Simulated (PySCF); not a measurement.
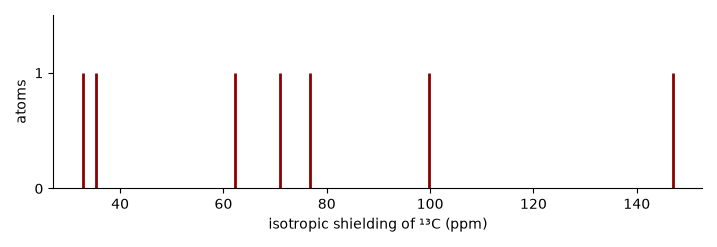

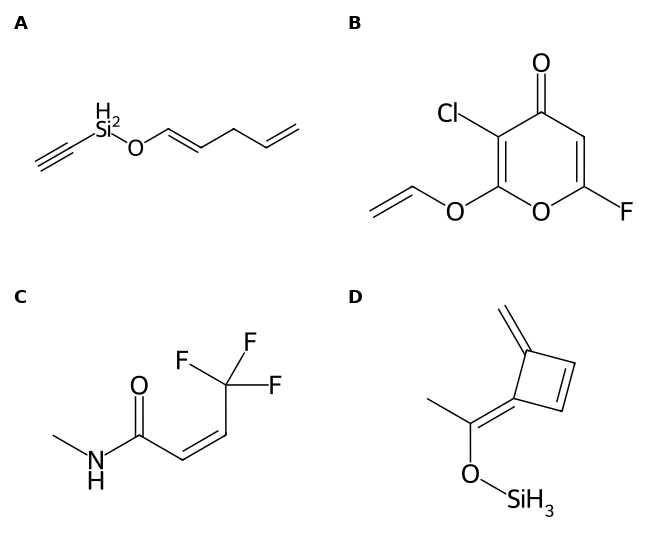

The sticks are computed shieldings of one of the molecules, for one fixed geometry (PBE0-D3(BJ)/def2-SVP) with near-equal lines merged to their mean. Low shielding means a high chemical shift. Method: GIAO PBE0/pcSseg-1 NMR shielding, non-relativistic, IEF-PCM benzene (PySCF 2.14.0).

**Match the spectrum to a structure.**

A, `C#C[SiH2]O/C=C/CC=C`. Its 7 C atoms give lines at 32.8, 35.3, 62.3, 71.0, 76.8, 99.9, 147.0 ppm.

Run times: 4 timed runs behind this (PBE0/pcSseg-1 NMR shielding; inputs of 16 to 19 atoms) took 93 s to 2.7 min of wall time each, on one thread (processor not recorded).
